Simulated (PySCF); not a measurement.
# Run report: C$_{3}$H$_{8}$SSi, spin–spin coupling calculation

The run: spin–spin coupling calculation of C$_{3}$H$_{8}$SSi. Method and program: BHandHLYP/LANL2DZ indirect spin-spin coupling, non-relativistic, gas phase (PySCF 2.14.0).

The run did not end well. The geometry comes from this level: GFN2-xTB.

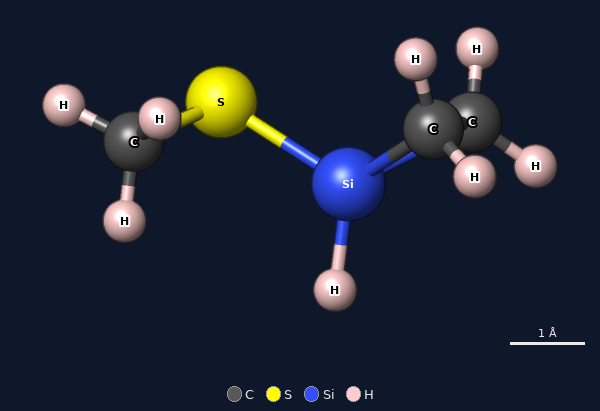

The structure as given in the input (ball-and-stick view, seen at a tilt). Bond lengths as drawn: C–C 1.54 Å, C–H 1.08 to 1.09 Å, C–S 1.82 Å, C–Si 1.87 to 1.88 Å, H–Si 1.45 Å and S–Si 2.14 Å.

Input file
```
{"job": {"kind": "j", "xc": "BHandHLYP", "basis": "LANL2DZ", "scf": {"diis": false, "max_cycle": 85}}, "charge": 0, "multiplicity": 1}
C      2.534383     0.218590     0.129378
S      1.497376    -0.486394    -1.194967
Si    -0.356394     0.489005    -0.766682
C     -1.529466    -0.291928     0.480860
C     -1.927267    -0.508407    -0.990866
H      2.563652     1.299781     0.037029
H      3.529505    -0.192439    -0.004140
H      2.138867    -0.071043     1.097387
H     -0.296631     1.926331    -0.945742
H     -1.248828    -1.184200     1.023950
H     -2.197007     0.331339     1.058187
H     -1.886305    -1.525202    -1.352740
H     -2.826274    -0.004945    -1.311879
```

The first line tells a small driver script what to run in PySCF; the rest is the geometry in Å.

Launched with:
```bash
OMP_NUM_THREADS=1 python <driver script> task.json out
```

Output
```
final grid: 100272 points
cycle   1  E = -132.6061987275  dE = -2.668e+00  |g| = 8.340e-01  |ddm| = 4.825e+00
cycle   2  E = -132.7198100116  dE = -1.136e-01  |g| = 7.040e-01  |ddm| = 2.482e+00
cycle   3  E = -132.7500121989  dE = -3.020e-02  |g| = 6.602e-01  |ddm| = 1.966e+00
cycle   4  E = -132.7483181622  dE =  1.694e-03  |g| = 6.739e-01  |ddm| = 1.786e+00
cycle   5  E = -132.7438205444  dE =  4.498e-03  |g| = 6.966e-01  |ddm| = 1.698e+00
cycle   6  E = -132.7231627805  dE =  2.066e-02  |g| = 7.358e-01  |ddm| = 1.747e+00
cycle   7  E = -132.7103762113  dE =  1.279e-02  |g| = 7.742e-01  |ddm| = 1.794e+00
cycle   8  E = -132.6749709526  dE =  3.541e-02  |g| = 8.309e-01  |ddm| = 1.920e+00
cycle   9  E = -132.6554134869  dE =  1.956e-02  |g| = 8.812e-01  |ddm| = 2.016e+00
cycle  10  E = -132.5983366067  dE =  5.708e-02  |g| = 9.596e-01  |ddm| = 2.203e+00
[... 65 cycles left out ...]
cycle  76  E = -61.2675869078  dE =  3.560e+00  |g| = 5.264e+00  |ddm| = 5.344e+01
cycle  77  E = -64.8274700028  dE = -3.560e+00  |g| = 5.786e+00  |ddm| = 5.344e+01
cycle  78  E = -61.2675869078  dE =  3.560e+00  |g| = 5.264e+00  |ddm| = 5.344e+01
cycle  79  E = -64.8274700028  dE = -3.560e+00  |g| = 5.786e+00  |ddm| = 5.344e+01
cycle  80  E = -61.2675869078  dE =  3.560e+00  |g| = 5.264e+00  |ddm| = 5.344e+01
cycle  81  E = -64.8274700028  dE = -3.560e+00  |g| = 5.786e+00  |ddm| = 5.344e+01
cycle  82  E = -61.2675869078  dE =  3.560e+00  |g| = 5.264e+00  |ddm| = 5.344e+01
cycle  83  E = -64.8274700028  dE = -3.560e+00  |g| = 5.786e+00  |ddm| = 5.344e+01
cycle  84  E = -61.2675869078  dE =  3.560e+00  |g| = 5.264e+00  |ddm| = 5.344e+01
cycle  85  E = -64.8274700028  dE = -3.560e+00  |g| = 5.786e+00  |ddm| = 5.344e+01
SCF not converged, last energy = -64.8274700028
```

What the run reported

| quantity | value |
| --- | --- |
| outcome | not converged |
| total energy | −64.827470 hartree |
| HOMO | −58.72 eV |
| LUMO | −53.49 eV |
| dipole moment | 286.05 D |
| hardware | 1 CPU thread, shared host |
| wall time | 12 s |
| peak memory | 0.42 GiB |

Diagnosis

Some settings of this run were drawn to be unusual or wrong. The run did not converge. At least one of its steps failed, so the values that rest on that step are not results.

Hardware: one thread of Intel Xeon Platinum 8488C. The machine was shared with other jobs.
